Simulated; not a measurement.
# States layer by layer in Ti₂CS₂ MXene bilayer

The density of states of Ti₂CS₂ MXene bilayer, projected onto the atoms of each layer (PBE-D3(BJ), 18 × 18 k-points in the plane). Symbols along the top name the layers, the dashed line is the Fermi level. The brightest or darkest 1 % of values share one colour.

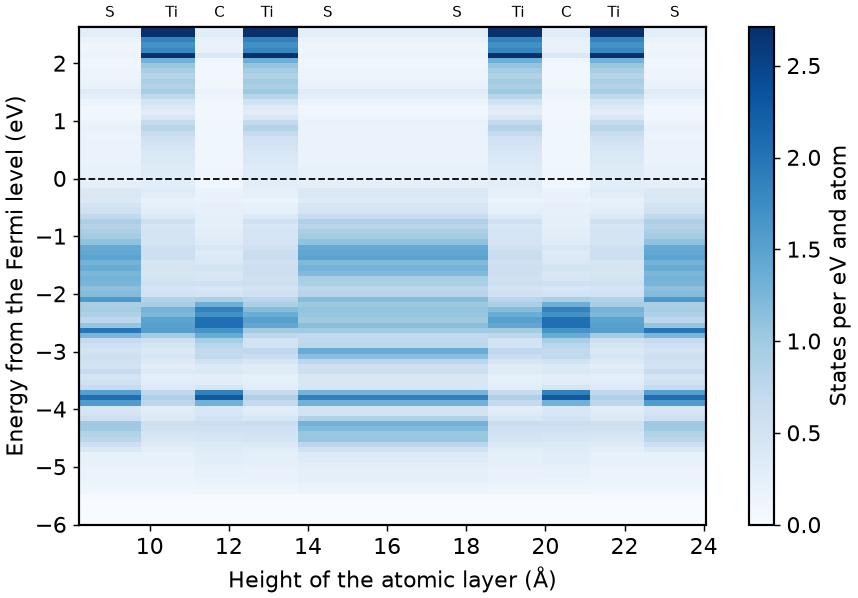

Within 1 eV of the Fermi level the Ti layers at 10.6, 13.0, 19.3 and 21.7 Å have the most states, 0.42 per eV and atom, and the C layers at 11.8 and 20.5 Å the fewest, 0.16. Only some of the empty bands were computed, so the map stops below the last of them and may lack states near its top. The sheet is a model: the run doesn't tell whether it can be made.

The run (SCF, bands and DOS, PBE-D3(BJ), Ti2CS2, 10 atoms, k-mesh 18×18×1, cutoff 420 eV) took 47 s on 4 threads of Arm Neoverse V2, shared host.
